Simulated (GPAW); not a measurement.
# Polarising Ca/Y(0001) with a field along the normal

The dipole of the cell at several fields, atoms fixed. What does the strongest field give, and what length does the slope stand for?

Set-up. GPAW 26.7.0, plane waves (400 eV), PAW setups, PBE, 10×10 mesh, a dipole layer in the vacuum; geometry relaxed without an applied field with GPAW. The cell's area is 11.54 Å², and e/ε0 = 180.95 V Å.

The runs, one held back:

```
field (V/Å)  dipole (e Å)
       −0.2       −0.2083
       −0.1       −0.0981
      −0.05       −0.0430
       0.05        0.0672
        0.1        0.1222
        0.2        0.2325
        0.3             ?
```

To predict: What is the dipole at 0.3 V/Å?

A: A line through the 6 points has the slope α = 1.102 e Å per V/Å and the intercept p₀ = 0.0121 e Å (r.m.s. residual 3.5e−05). At 0.3 V/Å it gives p = 0.0121 + 1.102 × 0.3 = 0.3427 e Å; the run gives 0.3431 e Å, so the response stays linear to 0.1 % of the induced part. Dividing by ε0 and the area: α/(ε0 A) = 1.102 × 180.95 / 11.54 = 17.28 Å, against 11.71 Å between the outer nuclei.

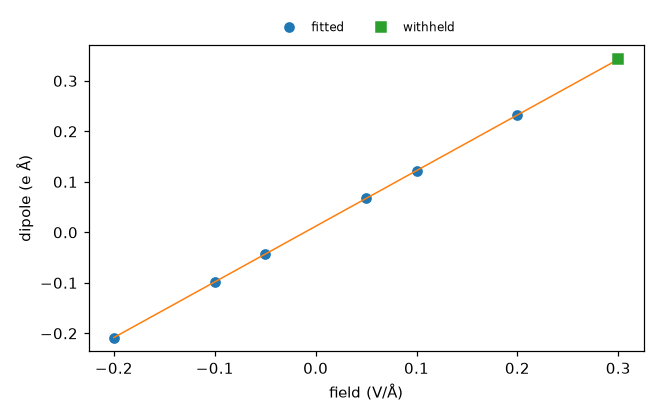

The line and the withheld run.

**Limits.** This is the electronic response alone; ions that move would add to it in polar layers. No run was spin-polarised, so magnetic states weren't tested.

Wall times in the study that this comes from, which may hold more runs than are used here (GPAW, PBE, CaY4, 5 atoms, k-mesh 10×10, cutoff 400 eV), all on 1 thread of Arm Neoverse V2, shared host:

| run | runs | wall time |
| --- | --- | --- |
| relaxation | 1 | 8.5 min |
| whole script | 8 | 2.4 to 8.3 min each |

[Logs are printed without paths, hosts, clocks, repeated set-up lines and the standing remarks that a program may print on its own settings, such as how far it seeks lower states.]
